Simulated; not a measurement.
# 63ZnO–37GeO₂ (mol %) glass: a cell of the computed structure

A 63ZnO–37GeO₂ (mol %) glass at 4.60 g/cm³. The cell comes from a melt at 4000 K, run with the pair potential of Pedone and co-workers (2006) and cooled to 300 K at 50 K/ps. After that the atoms were relaxed with PBE in the fixed cell. The frame is the periodic cell; solids at its faces reach over the edge.

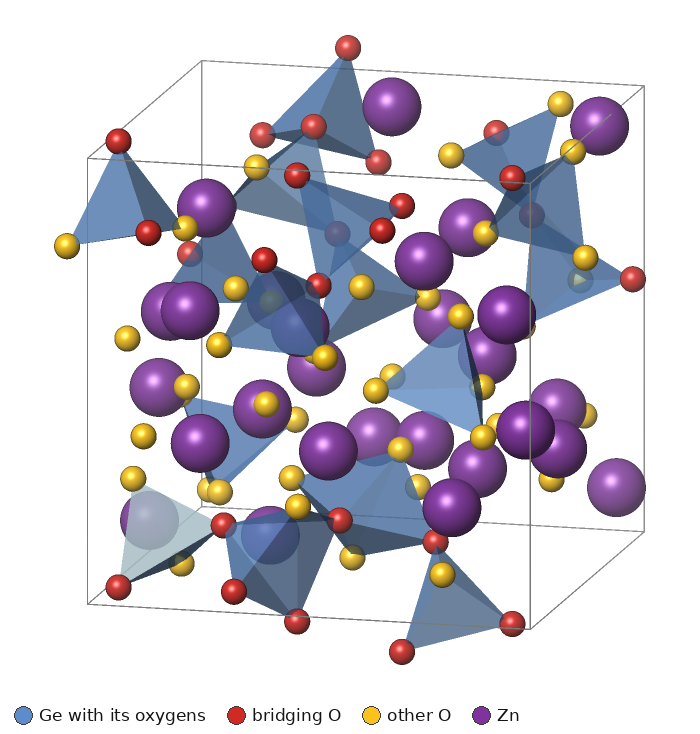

Each solid has a Ge atom inside and that atom's oxygens at its corners. 17 of the 59 oxygens (red) bridge: they belong to two or more such atoms. The other 42 (yellow) don't. Neighbouring polyhedra share one corner each, never an edge. From a yellow oxygen the nearest Zn is 2.0 Å away on average, from a red one 2.7 Å: Zn sits where the network is cut.

The run (relaxation of atoms, PBE, Zn27Ge16O59, 102 atoms, k-mesh 1×1×1, cutoff 420 eV) took 7.1 min on 4 threads of Intel Xeon Platinum 8488C (Sapphire Rapids), shared host.
